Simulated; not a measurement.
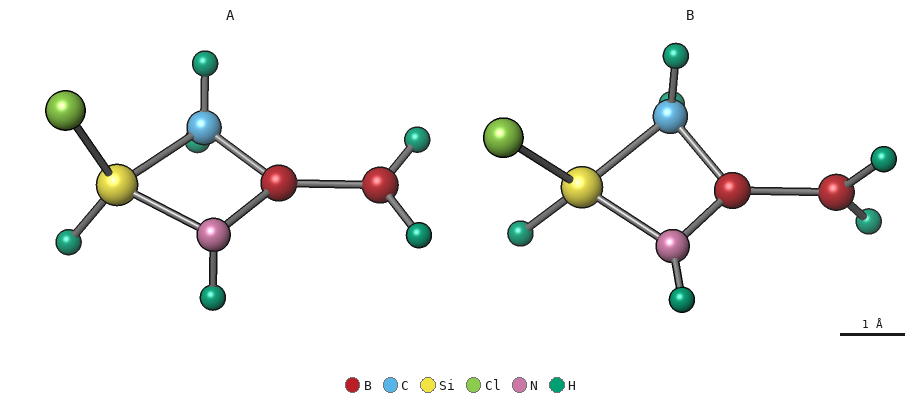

Two geometries of CH6B2ClNSi, drawn at one scale. One is the start of a relaxation, the other its converged end. Style: ball-and-stick. Shown at a tilt.

The calculation used an electronic-structure code, RKS r2SCAN-D4/6-31G. Settings: no spin polarisation; force threshold 0.015 eV/Å; at most 40 steps.

> Which geometry has the lower energy?

Structure B is the relaxed one. The run was meant to prepare an end point of a later path (torsion) calculation, from a guessed geometry; whether the relaxed structure still is that end point isn't judged here. The atom that moves furthest after the best rigid fit is an H atom (1.37 Å). Largest moves by element: H 1.37 Å, Cl 0.56 Å, N 0.26 Å, C 0.22 Å, Si 0.19 Å, B 0.16 Å. Some distances before and after: Cl–Si 2.077 → 2.195 Å, B–N 1.554 → 1.438 Å, B–H 1.132 → 1.203 Å, H–Si 1.440 → 1.503 Å. Among the angles between lasting bonds that change: Si–N–H 106.7° → 135.4°, B–N–H 108.5° → 130.3°, Cl–Si–H 123.9° → 103.9°. Among other motions, torsion angles change about B–B by about 90°. The energy falls by 249.9 kJ/mol in 19 accepted moves (21 points after the start). Largest force component: 5.2 eV/Å at the start, 0.012 eV/Å at the end. The line search rejected the trial steps at points 5, 13 of the run, counted from 0. The run took 6 min on 1 thread of Intel(R) Xeon(R) Processor @ 2.50GHz (Skylake/Cascade Lake) (shared host), peak memory 0.24 GiB.

Limits of the set-up: the basis has no polarisation functions, which atoms past neon need.
